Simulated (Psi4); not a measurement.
Single-point calculation of TiO$_{2}$

TiO$_{2}$, SMILES [O]=[Ti]=[O], computed with ACPF/pcseg-0, RHF (Psi4 1.11).

The run did not end well. The geometry comes from this level: GFN2-xTB.

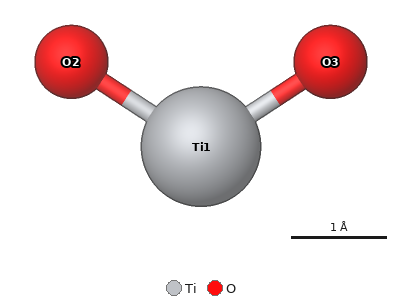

Fig. 1: The structure (ball-and-stick view, seen on its broad side; atoms are numbered from 1 in the order of the input). Sticks mark near contacts. Bond lengths as drawn: O–Ti 1.63 Å.

## Input file (input.dat)
```
memory 1.6 GB

molecule {
  0 1
  Ti
  O 1 R2
  O 1 R3 2 A3

  R2 = 1.629684
  R3 = 1.629728
  A3 = 113.62734
}


e, wfn = energy('acpf/pcseg-0', return_wfn=True)
```

Machine: 1 thread of Intel Xeon @ 2.90GHz (Ice Lake), 16 GiB of memory available, shared host.

Run as:
```bash
psi4 -n 1 input.dat output.dat
```

## What the program printed
```
Psi4 1.11 release

   => Loading Basis Set <=

    Name: PCSEG-0
    Role: ORBITAL
    Keyword: BASIS

         ---------------------------------------------------------
                                   SCF
                              RHF Reference
                        1 Threads,   1525 MiB Core
         ---------------------------------------------------------

  ==> Geometry <==

    Molecular point group: cs
    Full point group: Cs

    Geometry (in Angstrom), charge = 0, multiplicity = 1:

       Center              X                  Y                   Z               Mass
    ------------   -----------------  -----------------  -----------------  -----------------
         TI           0.298759578557     0.195392198677     0.000000000000    47.947941980000
         O            0.298759578557    -1.434291801323     0.000000000000    15.994914619570
         O           -1.194350913637     0.848564773181     0.000000000000    15.994914619570

  Running in cs symmetry.

  Rotational constants: A =      1.10407  B =      0.28329  C =      0.22544 [cm^-1]
  Rotational constants: A =  33099.16506  B =   8492.68222  C =   6758.55267 [MHz]
  Nuclear repulsion =  126.712612554035047

  Charge       = 0
  Multiplicity = 1
  Electrons    = 38
  Nalpha       = 19
  Nbeta        = 19

  ==> Algorithm <==

  SCF Algorithm Type is PK.
  DIIS enabled.
  MOM disabled.
  Fractional occupation disabled.
  Guess Type is SAD.
  Energy threshold   = 1.00e-08
  Density threshold  = 1.00e-08
  Integral threshold = 1.00e-12

  ==> Primary Basis <==

  Basis Set: PCSEG-0
    Blend: PCSEG-0
    Number of shells: 20
    Number of basis functions: 42
    Number of Cartesian functions: 44
    Spherical Harmonics?: true
    Max angular momentum: 2

  ==> Integral Setup <==

  Using in-core PK algorithm.
   Calculation information:
      Number of atoms:                   3
      Number of AO shells:              20
      Number of primitives:             39
      Number of atomic orbitals:        44
      Number of basis functions:        42

      Integral cutoff                 1.00e-12
      Number of threads:                 1

  Performing in-core PK
  Using 816312 doubles for integral storage.
  We computed 20495 shell quartets total.
  Whereas there are 22155 unique shell quartets.

  ==> DiskJK: Disk-Based J/K Matrices <==

    J tasked:                  Yes
    K tasked:                  Yes
    wK tasked:                  No
    Memory [MiB]:             1144
    Schwarz Cutoff:          1E-12

  Minimum eigenvalue in the overlap matrix is 2.6696455893E-02.
  Reciprocal condition number of the overlap matrix is 8.5618525475E-03.
    Using symmetric orthogonalization.

  ==> Pre-Iterations <==

  SCF Guess: Superposition of Atomic Densities via on-the-fly atomic UHF (no occupation information).

   -------------------------
    Irrep   Nso     Nmo
   -------------------------
     A'        31      31
     A"        11      11
   -------------------------
    Total      42      42
   -------------------------

  ==> Iterations <==

                        Total Energy        Delta E     RMS |[F,P]|

   @RHF iter SAD:  -994.16279469336882   -9.94163e+02   0.00000e+00
   @RHF iter   1:  -995.17622700290997   -1.01343e+00   3.58853e-02 DIIS/ADIIS
   @RHF iter   2:  -986.74727275631687    8.42895e+00   1.48153e-01 ADIIS
   @RHF iter   3:  -995.39912558304161   -8.65185e+00   3.64628e-02 DIIS/ADIIS
   @RHF iter   4:  -995.90272689572441   -5.03601e-01   3.03125e-03 DIIS/ADIIS
   @RHF iter   5:  -995.90663258199766   -3.90569e-03   5.35612e-04 DIIS/ADIIS
   @RHF iter   6:  -995.90697701321756   -3.44431e-04   2.96887e-04 DIIS/ADIIS
   @RHF iter   7:  -995.90708397853041   -1.06965e-04   1.95196e-04 DIIS/ADIIS
   @RHF iter   8:  -995.90713633742564   -5.23589e-05   6.94902e-05 DIIS
   @RHF iter   9:  -995.90715417518686   -1.78378e-05   2.34289e-05 DIIS
   @RHF iter  10:  -995.90715682946768   -2.65428e-06   1.09183e-05 DIIS
   @RHF iter  11:  -995.90715746756553   -6.38098e-07   5.16221e-06 DIIS
   @RHF iter  12:  -995.90715759994077   -1.32375e-07   1.82967e-06 DIIS
   @RHF iter  13:  -995.90715761277158   -1.28308e-08   8.72874e-07 DIIS
   @RHF iter  14:  -995.90715761634010   -3.56852e-09   2.50235e-07 DIIS
   @RHF iter  15:  -995.90715761661556   -2.75463e-10   1.14524e-07 DIIS
   @RHF iter  16:  -995.90715761666127   -4.57021e-11   3.05279e-08 DIIS
   @RHF iter  17:  -995.90715761666434   -3.06954e-12   8.87995e-09 DIIS
  Energy and wave function converged.

  ==> Post-Iterations <==

    Orbital Energies [Eh]
    ---------------------

    Doubly Occupied:

       1Ap  -183.610426     2Ap   -21.506660     3Ap   -20.497348
       4Ap   -20.497291     5Ap   -18.154893     1App  -18.153392
       6Ap   -18.153165     7Ap    -2.957681     8Ap    -1.848700
       9Ap    -1.820290     2App   -1.797688    10Ap    -1.153070
      11Ap    -1.126474    12Ap    -0.500730    13Ap    -0.473665
       3App   -0.453690     4App   -0.427174    14Ap    -0.413320
      15Ap    -0.395750

    Virtual:

      16Ap    -0.013102     5App    0.088189    17Ap     0.090906
      18Ap     0.136926     6App    0.170931    19Ap     0.175625
       7App    0.269904    20Ap     0.281918    21Ap     0.403759
      22Ap     0.431246    23Ap     0.818055     8App    0.831296
       9App    0.868663    24Ap     0.897166    25Ap     0.931648
      26Ap     1.532965    27Ap     1.588591    28Ap     1.927068
      10App    1.946036    11App    1.981840    29Ap     2.028801
      30Ap     2.094739    31Ap     2.172081

    Final Occupation by Irrep:
             Ap   App
    DOCC [    15,    4 ]
    NA   [    15,    4 ]
    NB   [    15,    4 ]

  @RHF Final Energy:  -995.90715761666434

   => Energetics <=

    Nuclear Repulsion Energy =            126.7126125540350472
    One-Electron Energy =               -1617.3567246132197397
    Two-Electron Energy =                 494.7369544425203003
    Total Energy =                       -995.9071576166643354

Computation Completed

Properties will be evaluated at   0.000000,   0.000000,   0.000000 [a0]

Properties computed using the SCF density matrix

 Multipole Moments:

 ------------------------------------------------------------------------------------
     Multipole            Electronic (a.u.)      Nuclear  (a.u.)        Total (a.u.)
 ------------------------------------------------------------------------------------

 L = 1.  Multiply by 2.5417464519 to convert [e a0] to [Debye]
 Dipole X            :          3.7160834           -1.1187556            2.5973279
 Dipole Y            :          2.4302802           -0.7316790            1.6986012
 Dipole Z            :          0.0000000            0.0000000            0.0000000
 Magnitude           :                                                    3.1034429

 ------------------------------------------------------------------------------------

	total time  =          1 seconds =       0.02 minutes
 MINTS: Wrapper to libmints.

   Calculation information:
      Number of threads:                 1
      Number of atoms:                   3
      Number of AO shells:              20
      Number of SO shells:              20
      Number of primitives:             39
      Number of atomic orbitals:        44
      Number of basis functions:        42

      Number of irreps:                  2
      Integral cutoff                 1.00e-12
      Number of functions per irrep: [  31   11 ]

 OEINTS: Overlap, kinetic, potential, dipole, and quadrupole integrals
         stored in file 35.

      Computing two-electron integrals...done
      Computed 160603 non-zero two-electron integrals.
        Stored in file 33.

        ==> Transform all two-electron integrals <==

	Presorting SO-basis two-electron integrals.
	Sorting File: SO Ints (nn|nn) nbuckets = 1
	Constructing frozen core operators
	Starting first half-transformation.
	Sorting half-transformed integrals.
	First half integral transformation complete.
	Starting second half-transformation.
	Two-electron integral transformation complete.

	total time  =          0 seconds =       0.00 minutes

        **********************************************************
        *                                                        *
        *                   CCSD Integral Sort                   *
        *                                                        *
        **********************************************************

        CC integral sort will use                      5.29 mb

        Number of (ab|cd) temporary files:                2
        Number of (ab|ci) temporary files:                3
        Starting temporary file number:                 270

        Initial sort........done.

        Sort (IJ|KL)........done.
        Sort (IJ|KA) 1/2....done.
        Sort (IJ|KA) 2/2....done.
        Sort (IA|JB)........done.
        Sort (IJ|AB)........done.
        Sort (IA|BC) 1/3....done.
        Sort (IA|BC) 2/3....done.
        Sort (IA|BC) 3/3....done.
        Sort (AB|CD) 1/2....done.
        Sort (AB|CD) 2/2....done.

	total time  =          0 seconds =       0.00 minutes

        *******************************************************
        *                                                     *
        *                        ACPF                         *
        *          Averaged Coupled Pair Functional           *
        *                                                     *
        *                                                     *
        *******************************************************

  ==> Input parameters <==

        Freeze core orbitals?                  no
        Use frozen natural orbitals?           no
        r_convergence:                  1.000e-07
        e_convergence:                  1.000e-06
        Number of DIIS vectors:                 8
        Number of frozen core orbitals:         0
        Number of active occupied orbitals:    19
        Number of active virtual orbitals:     23
        Number of frozen virtual orbitals:      0

  ==> Memory <==

        available memory =                           1525.88 mb
        minimum memory requirements for QCISD =         4.39 mb
        (T) algorithm:                                  4.38 mb (low-memory)
        memory requirements for QCISD(T) =              4.38 mb

  ==> Define tiling <==

        v(ab,cd) diagrams will be evaluated in   1 blocks.
        v(ab,ci) diagrams will be evaluated in   1 blocks over ov2.
        v(ab,ci) diagrams will be evaluated in   1 blocks over ov.

  Allocate cpu memory (     6.16 mb).....done.
  Initialize cpu memory..................done.

  Begin ACPF iterations

   Iter  DIIS          Energy       d(Energy)          |d(T)|     time
      0   0 1   -0.6141239498   -0.6141239498    0.4225178583        0
      1   1 1   -0.4794820831    0.1346418667    0.2628326775        0
      2   2 1   -0.5060941097   -0.0266120266    0.2539289416        0
      3   3 1   -0.5676367801   -0.0615426704    0.0397992672        0
      4   4 1   -0.5712604189   -0.0036236389    0.0260704467        0
      5   5 1   -0.5745082231   -0.0032478041    0.0198267287        0
      6   6 1   -0.5758973028   -0.0013890798    0.0170579636        0
      7   7 1   -0.5784957301   -0.0025984273    0.0149365841        0
      8   8 1   -0.5804774335   -0.0019817034    0.0125163432        0
      9   8 2   -0.5820378300   -0.0015603965    0.0116491375        0
     10   8 3   -0.5827590996   -0.0007212696    0.0110855085        0
     11   8 4   -0.5845595773   -0.0018004778    0.0104749237        0
     12   8 5   -0.5853637660   -0.0008041887    0.0102339090        0
     13   8 6   -0.5860016093   -0.0006378433    0.0100898019        0
     14   8 7   -0.5872484279   -0.0012468186    0.0099813855        0
     15   8 8   -0.5879796968   -0.0007312689    0.0098287440        0
     16   8 1   -0.5914685222   -0.0034888254    0.0095588784        0
     17   8 2   -0.5961874288   -0.0047189066    0.0087114852        0
     18   8 3   -0.6059973314   -0.0098099026    0.0066563238        0
     19   8 4   -0.6108259878   -0.0048286564    0.0043116897        0
     20   8 5   -0.6111608301   -0.0003348423    0.0037466353        1
     21   8 6   -0.6117148452   -0.0005540151    0.0028497689        0
     22   8 7   -0.6118792742   -0.0001644290    0.0024612367        0
     23   8 8   -0.6118746883    0.0000045860    0.0021997265        0
     24   8 1   -0.6119455448   -0.0000708566    0.0017809608        0
     25   8 2   -0.6119675796   -0.0000220347    0.0015114138        0
     26   8 3   -0.6119927891   -0.0000252095    0.0012258633        0
     27   8 4   -0.6120014575   -0.0000086684    0.0009881885        0
     28   8 5   -0.6120044044   -0.0000029470    0.0006584718        0
     29   8 6   -0.6120058696   -0.0000014652    0.0005045313        0
     30   8 7   -0.6120072057   -0.0000013361    0.0004548563        0
     31   8 8   -0.6120107429   -0.0000035372    0.0004397254        0
     32   8 1   -0.6120104552    0.0000002877    0.0004422041        0
     33   8 2   -0.6120109749   -0.0000005197    0.0004442530        0
     34   8 3   -0.6120111314   -0.0000001565    0.0004478386        0
     35   8 4   -0.6120119032   -0.0000007718    0.0004400904        0
     36   8 5   -0.6120117408    0.0000001624    0.0004314562        0
     37   8 6   -0.6120124081   -0.0000006672    0.0003999083        0
     38   8 7   -0.6120125573   -0.0000001493    0.0003522929        0
     39   8 8   -0.6120126382   -0.0000000808    0.0002886148        0
     40   8 1   -0.6120126922   -0.0000000540    0.0001992113        0
     41   8 2   -0.6120131274   -0.0000004352    0.0001382010        0
     42   8 3   -0.6120131753   -0.0000000479    0.0000997552        0
     43   8 4   -0.6120130884    0.0000000869    0.0000684654        0
     44   8 5   -0.6120130871    0.0000000013    0.0000557058        1
     45   8 6   -0.6120131432   -0.0000000561    0.0000406623        0
     46   8 7   -0.6120131772   -0.0000000340    0.0000293067        0
     47   8 8   -0.6120132075   -0.0000000304    0.0000199815        0
     48   8 1   -0.6120132161   -0.0000000086    0.0000188114        0
     49   8 2   -0.6120132243   -0.0000000082    0.0000149613        0
     50   8 3   -0.6120132313   -0.0000000070    0.0000130784        0
     51   8 4   -0.6120132346   -0.0000000034    0.0000111615        0
     52   8 5   -0.6120132366   -0.0000000019    0.0000099176        0
     53   8 6   -0.6120132393   -0.0000000027    0.0000085712        0
     54   8 7   -0.6120132407   -0.0000000014    0.0000078266        0
     55   8 8   -0.6120132413   -0.0000000006    0.0000075671        0
     56   8 1   -0.6120132419   -0.0000000006    0.0000073911        0
     57   8 2   -0.6120132416    0.0000000002    0.0000074620        0
     58   8 3   -0.6120132416    0.0000000000    0.0000074684        0
     59   8 4   -0.6120132417   -0.0000000001    0.0000074057        0
     60   8 5   -0.6120132420   -0.0000000003    0.0000071702        0
     61   8 6   -0.6120132423   -0.0000000003    0.0000070142        0
     62   8 7   -0.6120132427   -0.0000000003    0.0000067158        0
     63   8 8   -0.6120132432   -0.0000000005    0.0000062309        0
     64   8 1   -0.6120132433   -0.0000000002    0.0000056055        0
     65   8 2   -0.6120132433   -0.0000000000    0.0000050465        0
     66   8 3   -0.6120132433    0.0000000001    0.0000043347        0
     67   8 4   -0.6120132433   -0.0000000000    0.0000038698        0
     68   8 5   -0.6120132433   -0.0000000000    0.0000035277        0
     69   8 6   -0.6120132434   -0.0000000001    0.0000027700        1
     70   8 7   -0.6120132434   -0.0000000000    0.0000020963        0
     71   8 8   -0.6120132434    0.0000000000    0.0000017187        0
     72   8 1   -0.6120132434    0.0000000000    0.0000016258        0
     73   8 2   -0.6120132434   -0.0000000000    0.0000015642        0
     74   8 3   -0.6120132434   -0.0000000000    0.0000015736        0
     75   8 4   -0.6120132434   -0.0000000000    0.0000015737        0
     76   8 5   -0.6120132434    0.0000000000    0.0000015806        0
     77   8 6   -0.6120132434   -0.0000000000    0.0000015759        0
     78   8 7   -0.6120132434   -0.0000000000    0.0000015575        0
     79   8 8   -0.6120132434   -0.0000000000    0.0000015568        0
     80   8 1   -0.6120132434    0.0000000000    0.0000015371        0
     81   8 2   -0.6120132434    0.0000000000    0.0000015464        0
     82   8 3   -0.6120132434   -0.0000000000    0.0000015419        0
     83   8 4   -0.6120132434   -0.0000000000    0.0000015371        0
     84   8 5   -0.6120132434   -0.0000000000    0.0000015337        0
     85   8 6   -0.6120132434    0.0000000000    0.0000015376        0
     86   8 7   -0.6120132434   -0.0000000000    0.0000015276        0
     87   8 8   -0.6120132434    0.0000000000    0.0000015169        0
     88   8 1   -0.6120132434    0.0000000000    0.0000014993        0
     89   8 2   -0.6120132434    0.0000000000    0.0000014116        0
     90   8 3   -0.6120132434    0.0000000000    0.0000012438        0
     91   8 4   -0.6120132433    0.0000000000    0.0000010604        0
     92   8 5   -0.6120132433    0.0000000000    0.0000008229        0
     93   8 6   -0.6120132433    0.0000000000    0.0000005173        0
     94   8 7   -0.6120132433    0.0000000000    0.0000003988        1
     95   8 8   -0.6120132433   -0.0000000000    0.0000002710        0
     96   8 1   -0.6120132433   -0.0000000000    0.0000002074        0
     97   8 2   -0.6120132433   -0.0000000000    0.0000001694        0
     98   8 3   -0.6120132433   -0.0000000000    0.0000001449        0
     99   8 4   -0.6120132433   -0.0000000000    0.0000001080        0

RuntimeError:
Fatal Error:   CEPA iterations did not converge.

Printing out the relevant lines from the Psithon --> Python processed input file:
      R2 = 1.629684
      R3 = 1.629728
      A3 = 113.62734
    """)
    core.IO.set_default_namespace("")
--> e, wfn = energy('acpf/pcseg-0', return_wfn=True)

!----------------------------------------------------------------------------------!
!                                                                                  !
! Fatal Error:   CEPA iterations did not converge.                                 !
!                                                                                  !
!----------------------------------------------------------------------------------!

    Psi4 run time: 0:00:04.84
```

## Outcome

- outcome: not converged
- wall time: 6 s
- peak memory: 0.2 GiB

## What went wrong

The run did not converge: “Fatal Error: CEPA iterations did not converge.” Its last values are not results.
